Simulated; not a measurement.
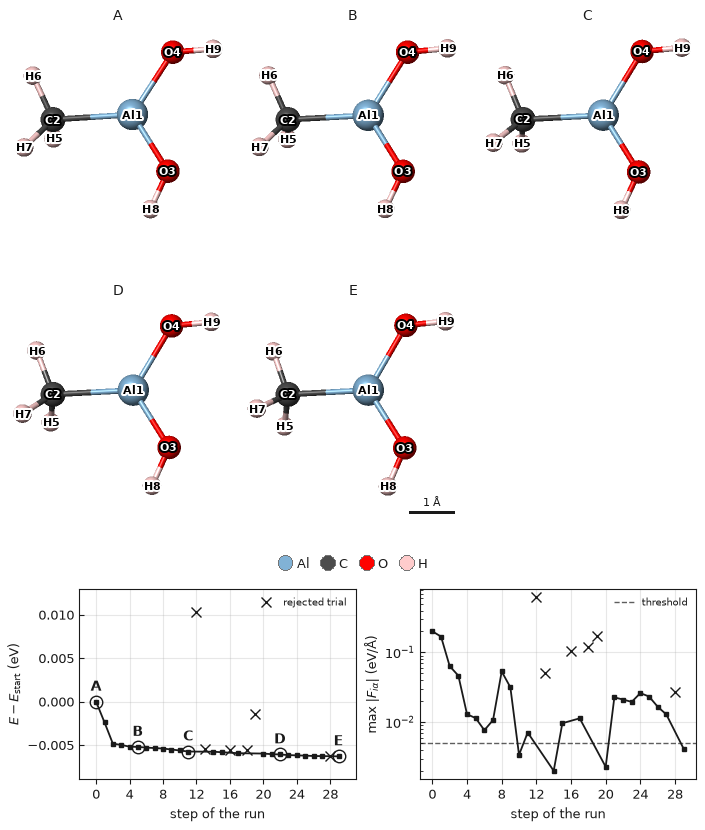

Frames of a relaxation of CH5AlO2, marked on the history of the run. A ball-and-stick model, seen at a tilt.

It is one of the separated products of a reaction.

The calculation used RKS PBE0-D4/def2-TZVP.

Input file:
```yaml
crystal:
  periodic: [false, false, false]
  atoms:
    - {symbol: Al, position_ang: [0.234983, -0.912602, -0.650665]}
    - {symbol: C, position_ang: [-1.432525, -1.246076, 0.280983]}
    - {symbol: O, position_ang: [1.769577, -1.358163, -0.063125]}
    - {symbol: O, position_ang: [0.189053, -0.255242, -2.214782]}
    - {symbol: H, position_ang: [-1.802216, -2.254791, 0.071626]}
    - {symbol: H, position_ang: [-2.206718, -0.545533, -0.041664]}
    - {symbol: H, position_ang: [-1.325112, -1.159758, 1.365305]}
    - {symbol: H, position_ang: [1.909267, -1.786561, 0.778776]}
    - {symbol: H, position_ang: [0.982210, -0.135328, -2.734717]}
basis:
  gaussian: {orbitals: def2-TZVP}
hamiltonian: {xc: pbe0, dispersion: d4}
relax: {f_tol: 0.005, max_steps: 200}
```

Command:
```bash
dft run in.yaml --threads 8 --pin off --events-out ev --progress --plain --max-ram 19148MiB
```

Q: Describe the path.

A: After 23 accepted moves (29 points after the start) the energy has fallen by 0.006 eV. The largest force component goes from 0.2 to 0.0041 eV/Å. The line search rejected the trial steps at points 12, 13, 16, 18, 19, 28 of the run, counted from 0. The forces were under the threshold at step 10 (counted from 0), but the run went on from there. The largest moves after the best rigid fit, 0.36 Å, are those of H5 and H7. Largest moves by element: H 0.36 Å, O 0.13 Å, Al 0.05 Å. C stays in place. Among other motions, groups turn about Al1–C2 by about 25°. From step 0 to 5: Al1 moves most (0.05 Å), energy −0.005 eV. From step 5 to 11: H atoms move most (0.12 Å), energy −0.001 eV. From step 11 to 22: H atoms move most (0.11 Å), energy 0.000 eV. From step 22 to 29: H atoms move most (0.12 Å), energy 0.000 eV.

Cost: the PBE0-D4/def2-TZVP relaxation behind this (9 atoms in its input) needed 70 s of wall time on 8 threads of Intel Xeon at 2.5 GHz. The host was shared, and the program was a development build.
